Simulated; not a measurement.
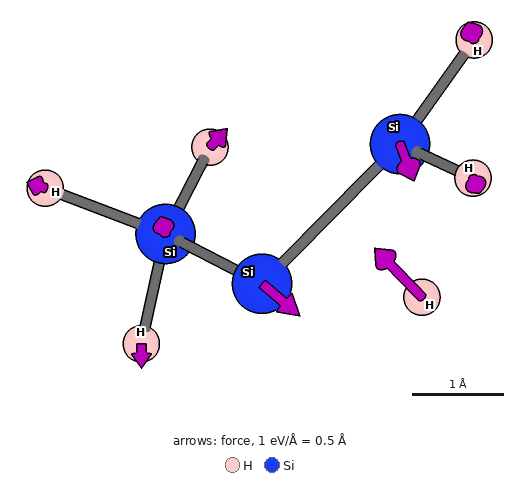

Starting geometry of Si₃H₆ with the computed forces as purple arrows. The picture is a ball-and-stick view, seen from a free direction.

The reaction that was planned forms H1–Si3 and breaks H1–Si2 (atoms numbered from 1 in input order).

The calculation used RKS PBE0-D4/def2-SVP. (held fixed: the distance between atoms 1 (H) and 3 (Si), the distance between atoms 1 (H) and 2 (Si), counting from 1; force threshold 0.04 eV/Å; at most 150 steps)

> What follows when this structure is relaxed?

It isn't relaxed: the largest force vector, on an H atom, is 1.97 eV/Å. The final displacements have little in common with the starting forces (cosine between the two patterns 0.11). After 9 geometry steps the energy has fallen by 8.18 kcal/mol. The largest force component left free by the constraints goes from 0.64 to 0.013 eV/Å. An H atom moves most after the best rigid fit: 0.95 Å. Largest moves by element: H 0.95 Å, Si 0.39 Å. Among the contacts that change: Si–Si 2.312 → 2.395 Å, Si–Si 2.236 → 2.272 Å, H–Si 1.472 → 1.499 Å. Bond angles that change, for instance: Si–Si–Si 110.2° → 89.4°, Si–Si–H 148.3° → 131.1°, Si–Si–H 112.3° → 121.6°.

Cost: the PBE0-D4/def2-SVP run behind this (9 atoms in its input) took 18 s (wall time) on 2 threads of Arm Neoverse V1. Command: `dft run in.yaml --threads 2 --pin off --events-out ev --progress --plain --max-ram 4352MiB`. The host was shared with other jobs. The program was a development build.
